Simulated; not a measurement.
Geometry relaxation, with input and output: GaF

System: GaF, SMILES [F][Ga].
Method: CAM-B3LYP/pcseg-2, RKS.

The geometry comes from this level: PBE0-D4/def2-TZVP. Figures and captions count atoms from 1; the log counts them from 0 in places.

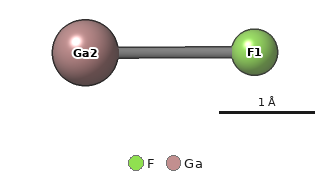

Figure 1. The starting structure (ball-and-stick view, seen on its broad side; atoms are numbered from 1 in the order of the input). Sticks mark near contacts. Bond lengths as drawn: F–Ga 1.79 Å.

### Input
```yaml
crystal:
  periodic: [false, false, false]
  atoms:
    - {symbol: F, position_ang: [0.000000, -0.000000, 0.006300]}
    - {symbol: Ga, position_ang: [-0.000000, 0.000000, 1.792850]}
basis:
  gaussian:
    orbitals: pcseg-2
hamiltonian:
  xc: {name: CAM-B3LYP, parameters: {omega: 0.1/bohr}}
relax:
  f_tol: 0.002
```

Hardware: 1 thread of Arm Neoverse V1, 24 GiB of memory available, shared host.

Command:
```bash
dft run molecule.yaml --threads 1 --pin off --max-ram 3480MiB --events-out events.jsonl --progress --plain --runs-dir runs
```

### The program's output
```
The last accepted step is kept in runs//last_step.txt (removed where the run ends without a failure and the disk answers)
Functional definition: CAM-B3LYP
  name "CAM-B3LYP"
  parameter alpha = 0.19
  parameter beta = 0.46
  parameter omega = 0.33/bohr
  parameter ac = 0.81
  exchange = (1 - alpha - beta)*b88_x + beta*b88_x_sr(omega) + alpha*exact_x + beta*exact_x_lr(omega)
  correlation = (1 - ac)*vwn5_c + ac*lyp_c
  with omega = 0.1/bohr from the input
552 factors; their error is unknown
38 factors; integrals over basis functions are off by at most 3.4e-6 eV
mean field evaluation 1: about -55100.8851 eV, gradient 4.6e1 eV
mean field evaluation 2: about -55076.6017 eV, gradient 1.3e2 eV
mean field evaluation 4: about -55104.2332 eV, gradient 2.9e0 eV
mean field evaluation 8: about -55104.4688 eV, gradient 2.3e-2 eV
mean field -55104.46884669 eV, -2025.0518789654 hartree, gradient 9.0e-6 eV, S^2 0.000000; 0 other end points of the search recorded, 0 dependent functions left out
the calculation of the forces begins
reference -55104.46893561 eV, -2025.0518822333 hartree; 20, 20 occupied and 53, 53 virtual orbitals, 552 factors
relax step   1: F+E_penalty+E_count = -55104.46884669 eV  Δ(F+E_penalty+E_count) = +0.000e0 eV  max|allowed force component| = 2.351e-1 eV/Å  Δτ_max = 0.0000 Å  (25 SCF iters, accepted)
these checks for a lower state are left out or cut short: starts, cluster_reference, orbital_swaps, neighbouring_geometries, increment
552 factors; their error is unknown
38 factors; integrals over basis functions are off by at most 3.4e-6 eV
mean field evaluation 16: about -55104.2454 eV, gradient 2.9e-1 eV
mean field -55104.46977765 eV, -2025.0519131776 hartree, gradient 1.6e-5 eV, S^2 0.000000; 0 other end points of the search recorded, 0 dependent functions left out
the calculation of the forces begins
reference -55104.46986664 eV, -2025.0519164480 hartree; 20, 20 occupied and 53, 53 virtual orbitals, 552 factors
relax step   2: F+E_penalty+E_count = -55104.46977765 eV  Δ(F+E_penalty+E_count) = -9.310e-4 eV  max|allowed force component| = 1.280e-1 eV/Å  Δτ_max = 0.0026 Å  (30 SCF iters, accepted)
these checks for a lower state are left out or cut short: starts, cluster_reference, orbital_swaps, neighbouring_geometries, increment
552 factors; their error is unknown
38 factors; integrals over basis functions are off by at most 3.4e-6 eV
mean field -55104.47018004 eV, -2025.0519279651 hartree, gradient 1.6e-5 eV, S^2 0.000000; 0 other end points of the search recorded, 0 dependent functions left out
the calculation of the forces begins
reference -55104.47026912 eV, -2025.0519312386 hartree; 20, 20 occupied and 53, 53 virtual orbitals, 552 factors
relax step   3: F+E_penalty+E_count = -55104.47018004 eV  Δ(F+E_penalty+E_count) = -4.024e-4 eV  max|allowed force component| = 2.683e-3 eV/Å  Δτ_max = 0.0031 Å  (30 SCF iters, accepted)
these checks for a lower state are left out or cut short: starts, cluster_reference, orbital_swaps, neighbouring_geometries, increment
552 factors; their error is unknown
38 factors; integrals over basis functions are off by at most 3.4e-6 eV
mean field evaluation 32: about -55104.2458 eV, gradient 2.2e-1 eV
mean field -55104.47018018 eV, -2025.0519279702 hartree, gradient 1.6e-5 eV, S^2 0.000000; 0 other end points of the search recorded, 0 dependent functions left out
the calculation of the forces begins
reference -55104.47026926 eV, -2025.0519312437 hartree; 20, 20 occupied and 53, 53 virtual orbitals, 552 factors
relax step   4: F+E_penalty+E_count = -55104.47018018 eV  Δ(F+E_penalty+E_count) = -1.379e-7 eV  max|allowed force component| = 1.311e-3 eV/Å  Δτ_max = 0.0001 Å  (30 SCF iters, accepted)
```

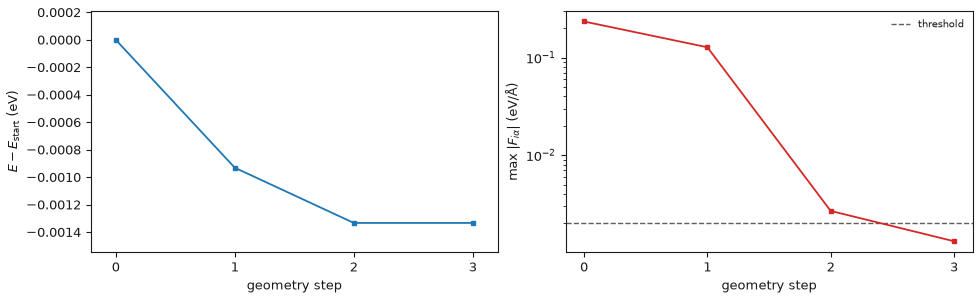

Figure 2. Progress of the relaxation, step by step (the first geometry is step 0 here and step 1 in the log). The largest moves after the best rigid fit, 0.006 Å, are those of F1 and Ga2. Largest moves by element: F 0.006 Å, Ga 0.006 Å. Among the contacts that change: F1–Ga2 1.787 → 1.798 Å. Over 3 geometry steps the energy falls by 0.001 eV. Largest force component: 0.24 eV/Å at the start, 0.0013 eV/Å at the end. (Atoms are counted from 1 in the order of the input.)

```
552 factors; their error is unknown
38 factors; integrals over basis functions are off by at most 3.4e-6 eV
mean field -55104.47018018 eV, -2025.0519279702 hartree, gradient 1.6e-5 eV, S^2 0.000000; 1 other end points of the search recorded, 0 dependent functions left out
the calculation of the forces begins
reference -55104.47026926 eV, -2025.0519312437 hartree; 20, 20 occupied and 53, 53 virtual orbitals, 552 factors
Total energy: -55104.47026926 eV, -2025.0519312437 hartree
Atom 0 at    -0.000000    -0.000000     0.000536 Å, force     0.000000     0.000000     0.001311 eV/Å
Atom 1 at     0.000000     0.000000     1.798614 Å, force    -0.000000    -0.000000    -0.001311 eV/Å
Dipole moment:    -0.000000     0.000000     0.514387 e Å
```

### Trajectory as extended XYZ (Å, eV, eV/Å), 4 frames, from step=1 to step=4
```
2
Properties=species:S:1:pos:R:3:forces:R:3 step=1 energy=-55104.46885
F     0.0000    0.0000    0.0063    0.0000   0.0000  -0.2351
Ga    0.0000    0.0000    1.7929    0.0000   0.0000   0.2351
2
Properties=species:S:1:pos:R:3:forces:R:3 step=2 energy=-55104.46978
F     0.0000    0.0000    0.0037    0.0000   0.0000  -0.1280
Ga    0.0000    0.0000    1.7954    0.0000   0.0000   0.1280
2
Properties=species:S:1:pos:R:3:forces:R:3 step=3 energy=-55104.47018
F     0.0000    0.0000    0.0006    0.0000   0.0000  -0.0027
Ga    0.0000    0.0000    1.7985    0.0000   0.0000   0.0027
2
Properties=species:S:1:pos:R:3:forces:R:3 step=4 energy=-55104.47018
F     0.0000    0.0000    0.0005    0.0000   0.0000   0.0013
Ga    0.0000    0.0000    1.7986    0.0000   0.0000  -0.0013
```

### Key numbers

```csv
quantity,value
outcome,converged
total energy,−2025.051931 hartree
basis functions,73
largest force,0.001 eV/Å
SCF solution under orbital rotations,stable
dipole moment,2.47 D
wall time,7.8 s
peak memory,0.12 GiB
```
